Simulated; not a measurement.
**Geometry relaxation of NaF**

NaF (2 atoms in the cell), computed with DFT r2SCAN, scalar-relativistic, plane waves, PAW, no spin polarisation.

The structure was built on a prototype by a generator; it need not be a known phase. Figures and captions count atoms from 1; the log counts them from 0 in places.

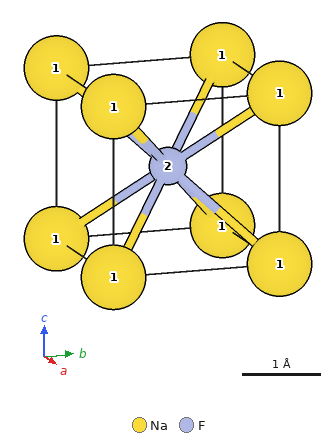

Figure 1. The starting structure (ball-and-stick view of the cell of the calculation, seen slightly off an axis; atoms are numbered from 1 in the order of the input). Near neighbours in the crystal (not all of them lie inside the picture): Na has 8 F at 1.96 Å; F has 8 Na at 1.96 Å.

## Summary

```csv
quantity,value
outcome,converged
space group (tolerance 0.01 Å),Pm-3m (221)
electrons treated,16
free energy,−2298.2723 eV
Fermi energy,10.908 eV
gap on the k-point mesh,14.11 eV
pressure,160.00 GPa
final volume,11.68 Å³
largest force (length of the vector) at the end,under 0.001 eV/Å
final cell,"a = 2.269 Å, b = 2.269 Å, c = 2.269 Å, α = 90.00°, β = 90.00°, γ = 90.00°"
hardware,"1 thread of Arm Neoverse N1, 60 GiB of memory available, shared host"
wall time,11 s
peak memory,0.29 GiB
```

## Notes

The cell was relaxed to the target pressure of the input; what is minimised is then the enthalpy E + pV.

## Input
```yaml
crystal:
  lattice:
    - [2.2677223945, 0.0, 0.0]
    - [0.0, 2.2677223945, 0.0]
    - [0.0, 0.0, 2.2677223945]
  atoms:
    - { symbol: Na, position: [0.0, 0.0, 0.0] }
    - { symbol: F, position: [0.5, 0.5, 0.5] }
basis:
  ecutwfc: 500
kpoints:
  mp_grid: { grid: [10, 10, 10] }
hamiltonian:
  xc: r2scan
scf:
  occupations: { method: fixed }
output:
  forces: true
  stress: true
  eigenvalues: true
  write_density: true
  write_potential: true
  elf: true
  volumetric_format: npy
relax:
  adjacent_minimum: "off"
  f_tol: 0.002
  max_steps: 60
  cell: { stress_tol: 0.08, p_target: 160.0 }
```

Launched with:
```bash
dft run input.yaml --threads 1 --pin off --max-ram 2560MiB --backend cpu --events-out ev --progress --plain --runs-dir out
```

## Log
```
Engine: dft, aarch64-unknown-linux-gnu
Pseudopotentials: kind: paw
Pseudopotential: Na, paw, valence charge 9, recommended cutoff 500 eV (meta_gga), Na.paw
Pseudopotential: F, paw, valence charge 7, recommended cutoff 500 eV (meta_gga), F.paw
Functional definition: r2SCAN
  parameter k0 = 0.174
  parameter k1 = 0.065
  parameter a1 = 4.9479
  exchange = r2scan_x(k0 = k0, k1 = k1, a1 = a1)
  correlation = r2scan_c
Crystal: 2 atoms, lattice volume = 11.662 Å³
Basis set: ecut = 500 eV, 305 PW (Γ), exchange–correlation on 72×72×72 points (64 copies of the dense FFT grid, shifted against one another)
Bands: 12, of which v1, the nominal top of the filled ones, is band 8 counted from 1 (7 counted from 0)
Symmetry: 48 space group operations
Space group: Pm-3m (ITA 221), of the structure as read, at distance tolerance 2.3e-5 Å
k-points: 56 of 1000
Non-local potential: Na, projectors of the file, l = 0: 3, l = 1: 2, l = 2: 1
Non-local potential: F, projectors of the file, l = 0: 2, l = 1: 2, l = 2: 1
PAW form: soft (Blöchl's): semilocal exchange-correlation on the pseudo side does not see the compensation charge
PAW frozen core: Na, regenerated for the run's functional (the file was generated under x = pbe(κ = 0.804, μ = 0.2195149727645171), c = pbe(β = 0.06672455060314922))
PAW frozen core: F, regenerated for the run's functional (the file was generated under x = pbe(κ = 0.804, μ = 0.2195149727645171), c = pbe(β = 0.06672455060314922))
PAW one-centre angular grid: Na, 302 points (default); XC on 339 of its mesh's 2595 points in the sphere
PAW one-centre angular grid: F, 302 points (default); XC on 160 Gauss nodes
Initial density: superposition of atomic densities (neutral atoms: chi_scale 0, normalization atom), corrected by the library's trained network
Initial wavefunctions: pseudopotential atomic-orbital guess
Functional: x = r2scan, c = r2scan; τ floored in thin density (d = 2e-4 eV/Å³)
SCF iter   1: F=—  HF=-2298.183791 eV  |F-HF|=—  |Δ(HF+E_count)|=         —  Δρ=1.78e-2  dr2=2.27e-2  dr2_τ=8.72e-2  ethr=1.77e-3  ⟨swp⟩=4.7  Hψ=3574  notcnv=0  defer=90
preconditioner: auto → none  [insulator: Δε(μ)=13.942 eV  Ē_g=36.521 eV  n_scr=6 (ndim 8)  ℏωp=40.7 eV  f_vac=0.000  ε∞_Penn≈2.2]
SCF iter   2: F=—  HF=-2298.257879 eV  |F-HF|=—  |Δ(HF+E_count)|=   7.41e-2  Δρ=6.38e-3  dr2=1.86e-3  dr2_τ=6.47e-4  ethr=1.42e-4  ⟨swp⟩=3.9  Hψ=1724  notcnv=0  defer=78
SCF iter   3: F=—  HF=-2298.257879 eV  |F-HF|=—  |Δ(HF+E_count)|=   1.83e-7  Δρ=2.47e-3  dr2=2.09e-4  dr2_τ=1.13e-4  ethr=1.16e-5  ⟨swp⟩=2.1  Hψ=957  notcnv=0  defer=103
SCF iter   4: F=—  HF=-2298.258111 eV  |F-HF|=—  |Δ(HF+E_count)|=   2.32e-4  Δρ=3.27e-4  dr2=4.99e-6  dr2_τ=9.12e-7  ethr=1.30e-6  ⟨swp⟩=2.0  Hψ=1241  notcnv=0  defer=103
SCF iter   5: F=—  HF=-2298.258105 eV  |F-HF|=—  |Δ(HF+E_count)|=   6.19e-6  Δρ=9.64e-5  dr2=4.26e-7  dr2_τ=5.55e-8  ethr=3.12e-8  ⟨swp⟩=2.3  Hψ=971  notcnv=0
SCF iter   6: F=-2298.258105 eV  HF=-2298.258105 eV  |F-HF|=1.11e-9  |Δ(HF+E_count)|=   1.65e-7  Δρ=6.53e-6  dr2=2.43e-9  dr2_τ=4.16e-10  ethr=6.25e-10  ⟨swp⟩=8.7  Hψ=4611  notcnv=0
SCF 1 converged in 6 iterations: F = -2298.258105 eV  dr2 = 2.43e-9
  greatest PAW one-centre occupation: 1.001 electrons in one spin orbital (limit 2), on the Na atom at site 0 (counted from 0), in its partial waves of l = 1
relax step   1: F+E_penalty+E_count = -2298.25810494 eV  Δ(F+E_penalty+E_count) = +0.000e0 eV  max|allowed force component| = 1.057e-29 eV/Å  Δτ_max = 0.0000 Å  P = +160.768 GPa  Ω = 11.662 Å³  (6 SCF iters, dr2 threshold 1.00e-7 eV, accepted)
Crystal: 2 atoms, lattice volume = 11.668 Å³
Initial density: handed on by an earlier stage of this run
Initial wavefunctions: those handed on with the density
iter 1 solved again at ethr=3.59e-9 eV; its pass at ethr=3.10e-3 eV (dr2=5.74e-7 eV) is discarded
SCF iter   1: F=—  HF=-2298.263896 eV  |F-HF|=—  |Δ(HF+E_count)|=         —  Δρ=1.02e-4  dr2=5.75e-7  dr2_τ=3.00e-6  ethr=3.59e-9  ⟨swp⟩=2.3  Hψ=3881  notcnv=0
preconditioner: auto → none  [insulator: Δε(μ)=14.119 eV  Ē_g=36.377 eV  n_scr=6 (ndim 8)  ℏωp=40.7 eV  f_vac=0.000  ε∞_Penn≈2.3]
SCF iter   2: F=-2298.263899 eV  HF=-2298.263899 eV  |F-HF|=2.25e-8  |Δ(HF+E_count)|=   2.08e-6  Δρ=2.31e-5  dr2=2.63e-8  dr2_τ=2.15e-8  ethr=1.25e-9  ⟨swp⟩=6.1  Hψ=4738  notcnv=0
SCF 2 converged in 2 iterations: F = -2298.263899 eV  dr2 = 2.63e-8
relax step   2: F+E_penalty+E_count = -2298.26389854 eV  Δ(F+E_penalty+E_count) = -5.794e-3 eV  max|allowed force component| = 6.393e-30 eV/Å  Δτ_max = 0.0000 Å  P = +160.455 GPa  Ω = 11.668 Å³  energy of the carried Pulay correction = -1.379e-5 eV  (2 SCF iters, dr2 threshold 2.00e-7 eV, accepted)
Crystal: 2 atoms, lattice volume = 11.676 Å³
iter 1 solved again at ethr=9.43e-9 eV; its pass at ethr=3.10e-3 eV (dr2=1.51e-6 eV) is discarded
SCF iter   1: F=—  HF=-2298.272321 eV  |F-HF|=—  |Δ(HF+E_count)|=         —  Δρ=1.62e-4  dr2=1.51e-6  dr2_τ=6.77e-6  ethr=9.43e-9  ⟨swp⟩=2.4  Hψ=3865  notcnv=0
preconditioner: auto → none  [insulator: Δε(μ)=14.106 eV  Ē_g=36.365 eV  n_scr=6 (ndim 8)  ℏωp=40.7 eV  f_vac=0.000  ε∞_Penn≈2.3]
SCF iter   2: F=-2298.272326 eV  HF=-2298.272326 eV  |F-HF|=8.72e-8  |Δ(HF+E_count)|=   4.89e-6  Δρ=4.18e-5  dr2=7.99e-8  dr2_τ=6.49e-8  ethr=1.25e-9  ⟨swp⟩=6.3  Hψ=4771  notcnv=0
SCF 3 converged in 2 iterations: F = -2298.272326 eV  dr2 = 7.99e-8
relax step   3: F+E_penalty+E_count = -2298.27232576 eV  Δ(F+E_penalty+E_count) = -8.427e-3 eV  max|allowed force component| = 5.095e-31 eV/Å  Δτ_max = 0.0000 Å  P = +160.001 GPa  Ω = 11.676 Å³  energy of the carried Pulay correction = -3.388e-5 eV  (2 SCF iters, dr2 threshold 2.00e-7 eV, accepted)
Initial wavefunctions: pseudopotential atomic-orbital guess (no wavefunctions were taken with the density)
iter 1 solved again at ethr=1.01e-7 eV; its pass at ethr=3.10e-3 eV (dr2=1.61e-5 eV) is discarded
SCF iter   1: F=—  HF=-2298.272344 eV  |F-HF|=—  |Δ(HF+E_count)|=         —  Δρ=4.17e-5  dr2=8.03e-8  dr2_τ=6.34e-8  ethr=1.01e-7  ⟨swp⟩=2.1  Hψ=5167  notcnv=0  defer=97
preconditioner: auto → none  [insulator: Δε(μ)=14.107 eV  Ē_g=36.367 eV  n_scr=6 (ndim 8)  ℏωp=40.7 eV  f_vac=0.000  ε∞_Penn≈2.3]
SCF iter   2: F=—  HF=-2298.272345 eV  |F-HF|=—  |Δ(HF+E_count)|=   4.79e-7  Δρ=2.13e-5  dr2=1.40e-8  dr2_τ=1.10e-8  ethr=5.02e-10  ⟨swp⟩=2.3  Hψ=1014  notcnv=0  defer=25
SCF iter   3: F=—  HF=-2298.272345 eV  |F-HF|=—  |Δ(HF+E_count)|=   2.72e-8  Δρ=3.77e-6  dr2=4.67e-10  dr2_τ=2.35e-10  ethr=8.73e-11  ⟨swp⟩=2.0  Hψ=1069  notcnv=0  defer=25
SCF iter   4: F=-2298.272345 eV  HF=-2298.272345 eV  |F-HF|=3.64e-12  |Δ(HF+E_count)|=  8.01e-10  Δρ=3.27e-7  dr2=5.21e-12  dr2_τ=7.94e-13  ethr=1.00e-12  ⟨swp⟩=7.1  Hψ=3491  notcnv=0
SCF 4 converged in 4 iterations: F = -2298.272345 eV  dr2 = 5.21e-12
relax step   4: F+E_penalty+E_count = -2298.27234471 eV  Δ(F+E_penalty+E_count) = -1.895e-5 eV  max|allowed force component| = 5.588e-31 eV/Å  Δτ_max = 0.0000 Å  P = +160.005 GPa  Ω = 11.676 Å³  stress off target by 4.63e-3 GPa  SCF on the basis re-selected at this cell (its energy is not comparable with the rows above)  (4 SCF iters)
```

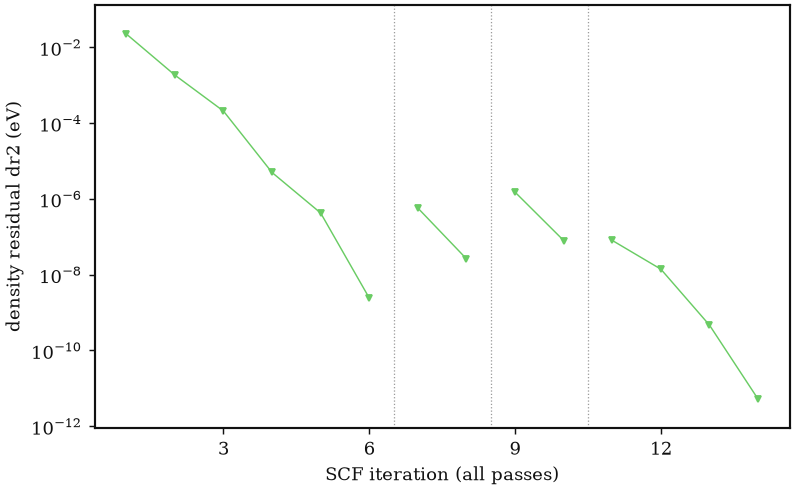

Figure 2. Convergence of the self-consistent field: density residual dr2 against the SCF iteration. The dotted lines part the SCF passes of the relaxation: geometry steps, rejected trials and re-solves on a re-selected basis. The passes take 6, 2, 2 and 4 iterations.

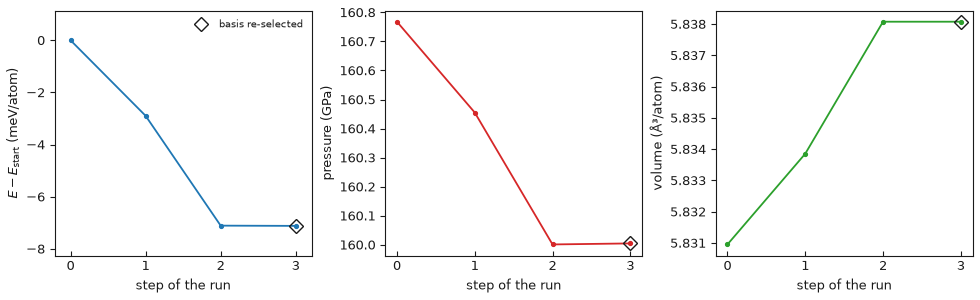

Figure 3. Progress of the relaxation, step by step (the first geometry is step 0 here and step 1 in the log). Over 2 geometry steps the energy falls by 7.1 meV per atom. With the target pressure of 160 GPa, the enthalpy E + pV changes by +0.0 meV per atom. All forces vanish by symmetry, so only the cell relaxes. Pressure: 160.77 GPa at the start and 160.00 GPa at the end. The atoms keep their places relative to the cell (all moves are under 0.005 Å). A last SCF at the same geometry on a re-selected plane-wave basis shifts the energy by next to nothing (0.0 meV per atom).

```
basis re-selected at this cell: Δ(F+E_penalty+E_count) = -1.895e-5 eV, ΔP = +0.004 GPa vs the last step (what re-selecting the basis moved, of the pressure what is left beyond the Pulay correction that the steps carried, after the strain that the cell walked since its last selection, with what the two solves' SCF thresholds leave and, on support functions, any second-order correction that the steps lacked; it is no measure of the basis error at this ecutwfc). This SCF's stress stands 4.63e-3 GPa from its target on what of the cell is left free (relax.cell.stress_tol is 8.00e-2 GPa) and its largest allowed force component is 5.59e-31 eV/Å (relax.f_tol is 2.00e-3 eV/Å): within both
SCF converged after 4 iterations
Free energy (F): -2298.272345 eV
Harris-Foulkes:  -2298.272345 eV  (|F-HF|=3.64e-12)
Internal energy: -2298.272345 eV  (E = F + TS)
E sigma→0 (E₀):  -2298.272345 eV
Fermi energy:    10.907895 eV
--- Per-component energies (eV) ---
  E_band       = -108.737781
  E_kinetic    = 345.554289
  E_local      = -1144.217398  (includes V_loc(G=0)·N_el)
  E_nonlocal   = 192.650206
  E_hartree    = 392.622857
  E_xc         = -121.079669
  E_vxc        = -177.131448  (∫ρ·V_xc dr)
  E_paw        = -472.484229  (= ΣΔE_a)
  E_vpaw       = -123.250705  (= ΣTr[D̂ρ^β])
  E_aug_tail   = 0.000979  (compensation charges beyond the density's cutoff)
  E_vtau       = 12.410623  (kinetic-family band-sum trace: ∫τ·v_τ [+ j·A + Jᵃ·Aᵃ] dr)
  E_ewald      = -1491.261720
  E_core_change = -0.057659  (= ΣΔE_core)
  E_smearing   = -0.000000  (= −TS)
  E_closure    = -0.000000  (closes the sum)
  Σ components = -2298.272345   (vs F -2298.272345, Δ=0.00e0)
--- Forces (eV/Å), atoms counted from 1 ---
  atom   1  Na    -0.00000000     0.00000000    -0.00000000
  atom   2  F      0.00000000    -0.00000000    -0.00000000
  max |Σ_I F_I| component: 9.86e-31 eV/Å
--- Stress (GPa, compression-positive) ---
      160.004631      -0.000000      -0.000000
       -0.000000     160.004631      -0.000000
       -0.000000      -0.000000     160.004631
  P = ⅓ Tr σ = 160.0046 GPa (1600.046 kbar)
--- Band table (eV; the first three rows and the last of 56) ---
  k-point 0: bands = ["-39.5514", "-12.8241", "-9.2642", "-9.2642", "-9.2642", "10.3027", "10.3027", "10.3027", "25.0149", "30.1882", "30.1882", "49.3996"]
  k-point 1: bands = ["-39.5262", "-12.9467", "-9.2447", "-9.2447", "-9.1464", "9.7394", "10.3063", "10.3063", "25.4641", "30.4824", "30.6586", "49.0547"]
  k-point 2: bands = ["-39.4598", "-13.2602", "-9.1934", "-9.1934", "-8.8277", "8.3936", "10.3145", "10.3145", "26.5708", "31.3640", "31.7184", "48.0178"]
  k-point 55: bands = ["-38.8769", "-10.0599", "-10.0599", "-10.0599", "-10.0573", "6.7347", "6.7347", "6.7347", "32.2778", "32.2778", "32.2778", "40.6610"]
--- Relaxed structure (3 steps of the walk, 3 accepted, 1 SCFs on fresh bases) ---
  F+E_penalty+E_count = -2298.27234471 eV   max|allowed force component| = 5.588e-31 eV/Å   (the final SCF, on the basis selected at the relaxed cell)
  cell:  # Å, volume = 11.6761 Å³
    - [2.268645009461123, 1.0241533714684207e-33, 2.507721281754213e-36]
    - [1.0281657255192274e-33, 2.268645009461123, 5.0154425635084264e-37]
    - [2.507721281754213e-36, 5.0154425635084264e-37, 2.268645009461123]
  atoms:
    - { symbol: Na, position: [2.0114977254802375e-48, -1.2068986352881424e-48, 6.911453558739703e-39] }
    - { symbol: F, position: [0.5, 0.5, 0.5] }
```

## Trajectory as extended XYZ (Å, eV, eV/Å), 4 frames, from step=1 to step=4
```
2
Lattice="2.2677 0.0000 0.0000 0.0000 2.2677 0.0000 0.0000 0.0000 2.2677" Properties=species:S:1:pos:R:3:forces:R:3 step=1 energy=-2298.25810 pressure_GPa=160.77
Na    0.0000    0.0000    0.0000    0.0000   0.0000   0.0000
F     1.1339    1.1339    1.1339    0.0000   0.0000   0.0000
2
Lattice="2.2681 0.0000 0.0000 0.0000 2.2681 0.0000 0.0000 0.0000 2.2681" Properties=species:S:1:pos:R:3:forces:R:3 step=2 energy=-2298.26390 pressure_GPa=160.46
Na    0.0000    0.0000    0.0000    0.0000   0.0000   0.0000
F     1.1340    1.1340    1.1340    0.0000   0.0000   0.0000
2
Lattice="2.2686 0.0000 0.0000 0.0000 2.2686 0.0000 0.0000 0.0000 2.2686" Properties=species:S:1:pos:R:3:forces:R:3 step=3 energy=-2298.27233 pressure_GPa=160.00
Na    0.0000    0.0000    0.0000    0.0000   0.0000   0.0000
F     1.1343    1.1343    1.1343    0.0000   0.0000   0.0000
2
Lattice="2.2686 0.0000 0.0000 0.0000 2.2686 0.0000 0.0000 0.0000 2.2686" Properties=species:S:1:pos:R:3:forces:R:3 step=4 energy=-2298.27234 pressure_GPa=160.00
Na    0.0000    0.0000    0.0000    0.0000   0.0000   0.0000
F     1.1343    1.1343    1.1343    0.0000   0.0000   0.0000
```

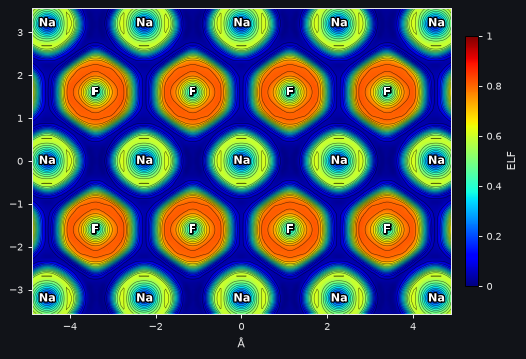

Figure 4. Electron localisation function on the (110) plane of the conventional cell. Atoms in the plane: Na and F. Na–F (1.96 Å): the ELF is about 0.10 at the midpoint. The strong features right at Na lie inside the PAW spheres (semicore, d or f shells) and say nothing about bonding. In a PAW calculation such maps are meaningful between the atoms, not at the nuclei.
